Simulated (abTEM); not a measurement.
# MgO seen along [110] in a scanning transmission electron microscope

MgO (space group Fm3̄m, No. 225), a = 4.251 Å. Multislice simulation (abTEM) with 100 keV electrons focused to a probe of 25 mrad half-angle, through 24 Å of crystal along [110], averaged over 2 snapshots of vibrating atoms. The potential is that of free atoms plus the change by bonding from a density by PBE in GPAW (a 550 eV cutoff and 8 × 8 × 8 k-points). Columns that are equal by symmetry are averaged. Symbols in the lower left quarter mark the atom columns.

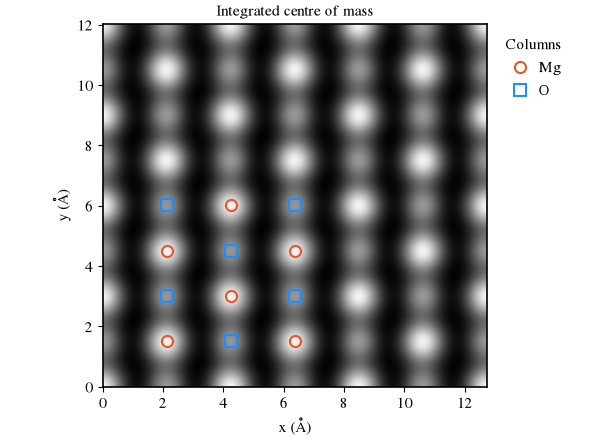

The integrated centre-of-mass signal is built from the deflection of the beam and is bright on the atoms; here the Mg column is the brightest and O the faintest of the columns.

The run (abTEM, STEM image, MgO) took 9 s on 1 thread of Arm Neoverse V2, shared host.
